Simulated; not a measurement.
## Gaps and forces of random alloy of the zinc-blende GaP-InP line, x = 0.875 (64 atoms) up the ladder of functionals

Wanted: a ladder of functionals for random alloy of the zinc-blende GaP-InP line, x = 0.875 (64 atoms) at one geometry.

Method: Kohn-Sham DFT, PBE, PAW (set soft_2), plane waves.

### Step 1. The structure

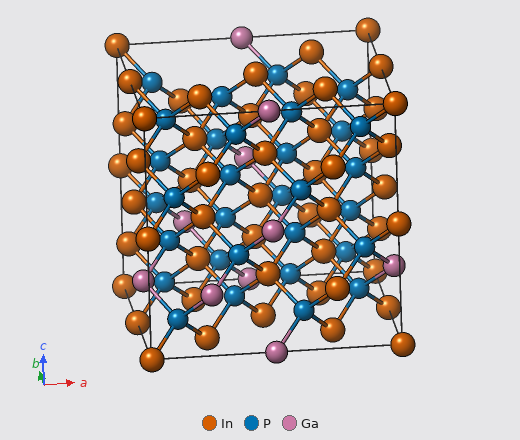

Start, viewed slightly off an axis; indium orange, phosphorus blue, gallium pink. Bonds to atoms that aren't drawn are left out. Some periodic images of atoms are drawn too.

The cell holds 64 atoms: 28 In, 32 P and 4 Ga. Cell: a = 11.807 Å, b = 11.807 Å, c = 11.807 Å, α = 90.0°, β = 90.0°, γ = 90.0°. It derives from GaP (zinc-blende GaP-InP) and InP, repeated 2×2×2. Zinc-blende GaP-InP: 64 atoms, 28 of 32 Ga sites given to In at random, cell and internal coordinates interpolated linearly between the end members (Vegard's rule); not relaxed, displaced by a Gaussian of 0.02 Å. Lattice constants are starting values near those of PBE.

Before any run, some limits are plain. The host structure and its lattice constant were typed by rule, without a check against the phase diagram. Only the Γ point is sampled, in a cell whose shortest periodic width is 12 Å.

### Step 2. Plane-wave single point

This run is the reference for what follows, at a cutoff of 420 eV.

File input.yaml:

```yaml
crystal:
  lattice:
    - [11.8075, 0.0, 0.0]
    - [0.0, 11.8075, 0.0]
    - [0.0, 0.0, 11.8075]
  atoms:
    - { symbol: In, position: [0.00275, 0.99896, 0.99911] }
    - { symbol: P, position: [0.12318, 0.12647, 0.1211] }
    - { symbol: Ga, position: [0.00296, 0.24871, 0.25054] }
    - { symbol: P, position: [0.12458, 0.37748, 0.37151] }
    - { symbol: Ga, position: [0.24945, 0.99935, 0.25192] }
    - { symbol: P, position: [0.37314, 0.12471, 0.37351] }
    - { symbol: In, position: [0.25007, 0.25099, 0.99814] }
    - { symbol: P, position: [0.37694, 0.37653, 0.12585] }
    - { symbol: In, position: [0.00153, 0.99884, 0.49979] }
    - { symbol: P, position: [0.12341, 0.12455, 0.6259] }
    - { symbol: In, position: [0.99883, 0.24933, 0.74884] }
    - { symbol: P, position: [0.12357, 0.37386, 0.87498] }
    - { symbol: In, position: [0.24811, 0.0004, 0.75281] }
    - { symbol: P, position: [0.37626, 0.12468, 0.8735] }
    - { symbol: In, position: [0.24873, 0.25287, 0.50009] }
    - { symbol: P, position: [0.37392, 0.37532, 0.62856] }
    - { symbol: In, position: [0.0002, 0.50105, 0.00051] }
    - { symbol: P, position: [0.1244, 0.62306, 0.12441] }
    - { symbol: In, position: [0.99965, 0.75099, 0.25142] }
    - { symbol: P, position: [0.12658, 0.87548, 0.3765] }
    - { symbol: In, position: [0.24872, 0.50212, 0.25087] }
    - { symbol: P, position: [0.3745, 0.62583, 0.37487] }
    - { symbol: In, position: [0.25192, 0.75257, 0.0037] }
    - { symbol: P, position: [0.37263, 0.87255, 0.12415] }
    - { symbol: In, position: [0.00027, 0.50148, 0.50053] }
    - { symbol: P, position: [0.12157, 0.62448, 0.6264] }
    - { symbol: In, position: [0.00039, 0.75129, 0.74962] }
    - { symbol: P, position: [0.12466, 0.87532, 0.87569] }
    - { symbol: In, position: [0.25034, 0.5002, 0.74886] }
    - { symbol: P, position: [0.37564, 0.62521, 0.87691] }
    - { symbol: In, position: [0.25203, 0.75031, 0.49936] }
    - { symbol: P, position: [0.37392, 0.87572, 0.62513] }
    - { symbol: Ga, position: [0.49942, 7.0e-05, 0.99895] }
    - { symbol: P, position: [0.62618, 0.12424, 0.12707] }
    - { symbol: In, position: [0.50068, 0.25101, 0.24815] }
    - { symbol: P, position: [0.62529, 0.37625, 0.37338] }
    - { symbol: In, position: [0.74955, 6.0e-05, 0.24767] }
    - { symbol: P, position: [0.87553, 0.12643, 0.37354] }
    - { symbol: In, position: [0.75059, 0.24778, 0.99993] }
    - { symbol: P, position: [0.87226, 0.3769, 0.12569] }
    - { symbol: Ga, position: [0.49996, 0.99869, 0.50216] }
    - { symbol: P, position: [0.62833, 0.12185, 0.62709] }
    - { symbol: In, position: [0.50276, 0.25057, 0.74797] }
    - { symbol: P, position: [0.62646, 0.37469, 0.87398] }
    - { symbol: In, position: [0.74792, 0.00093, 0.75134] }
    - { symbol: P, position: [0.87394, 0.12588, 0.87306] }
    - { symbol: In, position: [0.75136, 0.25008, 0.49968] }
    - { symbol: P, position: [0.87483, 0.37647, 0.62627] }
    - { symbol: In, position: [0.5009, 0.50023, 0.00013] }
    - { symbol: P, position: [0.62605, 0.62539, 0.12616] }
    - { symbol: In, position: [0.49947, 0.74588, 0.25176] }
    - { symbol: P, position: [0.6287, 0.87575, 0.37483] }
    - { symbol: In, position: [0.74977, 0.4998, 0.25003] }
    - { symbol: P, position: [0.8731, 0.62412, 0.37331] }
    - { symbol: In, position: [0.75042, 0.7495, 0.00084] }
    - { symbol: P, position: [0.8747, 0.87667, 0.12536] }
    - { symbol: In, position: [0.50371, 0.49679, 0.4989] }
    - { symbol: P, position: [0.62653, 0.62928, 0.62458] }
    - { symbol: In, position: [0.50007, 0.74962, 0.75226] }
    - { symbol: P, position: [0.62451, 0.87615, 0.87446] }
    - { symbol: In, position: [0.74784, 0.50053, 0.75085] }
    - { symbol: P, position: [0.87719, 0.62481, 0.87395] }
    - { symbol: In, position: [0.75095, 0.75041, 0.50048] }
    - { symbol: P, position: [0.87488, 0.87697, 0.62563] }
kpoints:
  mp_grid: { grid: [1, 1, 1] }
hamiltonian:
  xc: pbe
scf:
  occupations: { method: fermi_dirac, width: 0.05 }
output:
  forces: true
  stress: true
  populations: true
  dos:
    method: { smearing: { sigma: 0.08 } }
    de: 0.1
    projected: { site_lists: { Ga: [Ga], In: [In], P: [P] } }
  eigenvalues: true
  write_density: true
  write_potential: true
  volumetric_format: npy
```

Started as:

```console
> dft run input.yaml --threads 4 --pin off --max-ram 8192MiB --backend cpu --events-out ev --progress --plain --runs-dir out
```

Numbers of over 12 decimals in the logs are rounded to 6 here.

What it wrote:

```text
Engine: dft, x86_64-unknown-linux-gnu
Pseudopotentials: kind: paw
Pseudopotential: In, paw, valence charge 13, recommended cutoff 420 eV (normal), In.paw
Pseudopotential: P, paw, valence charge 5, recommended cutoff 420 eV (normal), P.paw
Pseudopotential: Ga, paw, valence charge 13, recommended cutoff 420 eV (normal), Ga.paw
[... 5 lines on functional and potentials left out ...]
Crystal: 64 atoms, lattice volume = 1646.167 Å³
Basis set: ecut = 420 eV, 32231 PW (Γ), exchange–correlation on 160×160×160 points (8 copies of the dense FFT grid, shifted against one another)
Bands: 352, of which v1, the nominal top of the filled ones, is band 288 counted from 1 (287 counted from 0)
Symmetry: 1 space group operations
Space group: P1 (ITA 1), of the structure as read, at distance tolerance 1.2e-4 Å
k-points: 1
[... 7 lines on functional and potentials left out ...]
Initial density: superposition of atomic densities (neutral atoms: chi_scale 0, normalization atom), corrected by the library's trained network
Initial wavefunctions: pseudopotential atomic-orbital guess
Functional: x = pbe(κ = 0.804, μ = 0.219515), c = pbe(β = 0.066725)
SCF iter   1: F=—  HF=-196064.451655 eV  |F-HF|=—  |Δ(HF+E_count)|=         —  Δρ=8.62e-4  dr2=1.68e-2  ethr=1.77e-3  ⟨swp⟩=7.0  Hψ=1512  notcnv=0  defer=41
preconditioner: auto → Resta (q_TF=auto, 2.290 Å⁻¹)  ε∞=3.7  [insulator: Δε(μ)=0.477 eV  Ē_g=13.258 eV  σ=0.050 eV  W_gap=0.98  n_scr=340 (ndim 8)  ℏωp=22.0 eV  f_vac=0.027  D(μ)=0.98/eV (n_scr^D=0)  ε∞_Penn≈3.7]
SCF iter   2: F=—  HF=-196064.419915 eV  |F-HF|=—  |Δ(HF+E_count)|=   3.17e-2  Δρ=4.13e-4  dr2=3.20e-3  ethr=2.92e-6  ⟨swp⟩=3.0  Hψ=764  notcnv=0  defer=47
SCF iter   3: F=—  HF=-196064.421231 eV  |F-HF|=—  |Δ(HF+E_count)|=   1.32e-3  Δρ=1.64e-4  dr2=4.47e-4  ethr=5.56e-7  ⟨swp⟩=2.0  Hψ=593  notcnv=0  defer=47
SCF iter   4: F=—  HF=-196064.421452 eV  |F-HF|=—  |Δ(HF+E_count)|=   2.22e-4  Δρ=6.52e-5  dr2=9.37e-5  ethr=7.76e-8  ⟨swp⟩=2.0  Hψ=586  notcnv=0  defer=47
SCF iter   5: F=—  HF=-196064.421103 eV  |F-HF|=—  |Δ(HF+E_count)|=   3.49e-4  Δρ=2.55e-5  dr2=1.76e-5  ethr=1.63e-8  ⟨swp⟩=2.0  Hψ=594  notcnv=0  defer=47
SCF iter   6: F=—  HF=-196064.421129 eV  |F-HF|=—  |Δ(HF+E_count)|=   2.57e-5  Δρ=8.53e-6  dr2=2.21e-6  ethr=3.06e-9  ⟨swp⟩=2.0  Hψ=586  notcnv=0  defer=47
SCF iter   7: F=—  HF=-196064.421131 eV  |F-HF|=—  |Δ(HF+E_count)|=   2.23e-6  Δρ=2.67e-6  dr2=2.85e-7  ethr=3.84e-10  ⟨swp⟩=3.0  Hψ=603  notcnv=0  defer=47
SCF iter   8: F=-196064.421132 eV  HF=-196064.421132 eV  |F-HF|=3.10e-8  |Δ(HF+E_count)|=   1.90e-7  Δρ=1.02e-6  dr2=5.25e-8  ethr=1.74e-11  ⟨swp⟩=23.0  Hψ=2943  notcnv=0
SCF 1 converged in 8 iterations: F = -196064.421132 eV  dr2 = 5.25e-8
  greatest PAW one-centre occupation: 0.995 electrons in one spin orbital (limit 2), on the Ga atom at site 40 (counted from 0), in its partial waves of l = 2
SCF converged after 8 iterations
Free energy (F): -196064.421132 eV
Harris-Foulkes:  -196064.421132 eV  (|F-HF|=3.10e-8)
Internal energy: -196064.405647 eV  (E = F + TS)
E sigma→0 (E₀):  -196064.413389 eV
Entropy (-TS):   -0.015485 eV (-0.242 meV/atom)
Fermi energy:    6.759149 eV
--- Per-component energies (eV) ---
  E_band       = -1956.960909
  E_kinetic    = 9501.362305
  E_local      = -48971.451464  (includes V_loc(G=0)·N_el)
  E_nonlocal   = 13076.596962
  E_hartree    = 19903.743496
  E_xc         = -8249.296184
  E_vxc        = -4927.944950  (∫ρ·V_xc dr)
  E_paw        = -142551.337394  (= ΣΔE_a)
  E_vpaw       = -10443.018125  (= ΣTr[D̂ρ^β])
  E_aug_tail   = 0.000327  (compensation charges beyond the density's cutoff)
  E_ewald      = -38774.023695
  E_smearing   = -0.015485  (= −TS)
  E_closure    = 0.000000  (closes the sum)
  Σ components = -196064.421132   (vs F -196064.421132, Δ=0.00e0)
--- Forces (eV/Å), atoms counted from 1 ---
  atom   1  In    -0.49644855     0.14403041    -0.03200291
  atom   2  P      0.26456204    -0.02241193     1.50707511
  atom   3  Ga    -0.27271058     0.11715143    -0.14955560
  atom   4  P     -0.60072341    -0.75601540    -0.17525536
  atom   5  Ga    -0.02072958     0.08093657    -0.19636874
  atom   6  P      0.15334366    -0.97339706     0.16479265
  atom   7  In     0.23122862     0.03635954     0.13660807
  atom   8  P     -0.29907148    -0.01752095    -0.11147407
  atom   9  In    -0.19540831     0.24108164    -0.03525526
  atom  10  P      0.20785604     0.10885797    -0.11596067
  atom  11  In     0.00716318     0.08832868     0.04598641
  atom  12  P      0.06913888     0.17792352    -0.11927998
  atom  13  In     0.13882454     0.02647294    -0.24757485
  atom  14  P      0.59549392    -0.41603545     0.67128450
[...]
atom  63  In     0.17301773     0.13101402    -0.08204065
  atom  64  P     -0.00461033    -0.09310011     0.01213596
  max |Σ_I F_I| component: 6.65e-6 eV/Å
--- Stress (GPa, compression-positive) ---
        0.502900       0.018926      -0.048148
        0.018926       0.518665       0.080445
       -0.048148       0.080445       0.503417
  P = ⅓ Tr σ = 0.5083 GPa (5.083 kbar)
--- Band table (eV) ---
  k-point 0: bands = ["-8.0784", "-8.0728", "-8.0695", "-8.0687", [... 336 levels ...], "11.1934", "11.2183", "11.2328", "11.2472", "11.2670", "11.2806", "11.4518", "11.4660", "11.4711", "11.4763", "11.4876", "11.5046"]
--- Löwdin populations: 64 sites ---
  site symbol       q [e]
     0     In     12.6760
     1      P      5.1785
     2     Ga     12.8815
[...]
63      P      5.2838
  spilling = 0.002337 (of n_electrons = 576.000000)
```

The job ended after 16 s (4 threads of AMD EPYC 9B14 (Zen 4), shared host; peak memory 2 GiB; 59 s of CPU time).

The column dr2 measures how far the density is from self-consistency, as an energy; F and HF (Harris–Foulkes) agree once it is small.

Numbers from this run:

```yaml
free_energy: -196064.4211 eV
free_energy_per_atom: -3063.5066 eV/atom
scf_cycles: 8
pressure: 0.5083 GPa
r_m_s_force_component: 0.3554 eV/Å
longest_force: 1.715 eV/Å
fermi_energy: 6.759 eV
spacing_of_highest_filled_and_lowest_empty_level: 0.4707 eV
spilling_of_the_projection: 0.002337
```

The r.m.s. force component of 0.36 eV/Å and the pressure of 0.51 GPa set the scale for the differences below.

(Part 1 of 4 ends here.)

[Logs are printed without paths, hosts, clocks, repeated set-up lines and the standing remarks that a program may print on its own settings, such as how far it seeks lower states.]

[Hosts, paths, dates, database ids (printed as entryN), source tags and the programs' standing remarks are cut or masked in the printed files.]
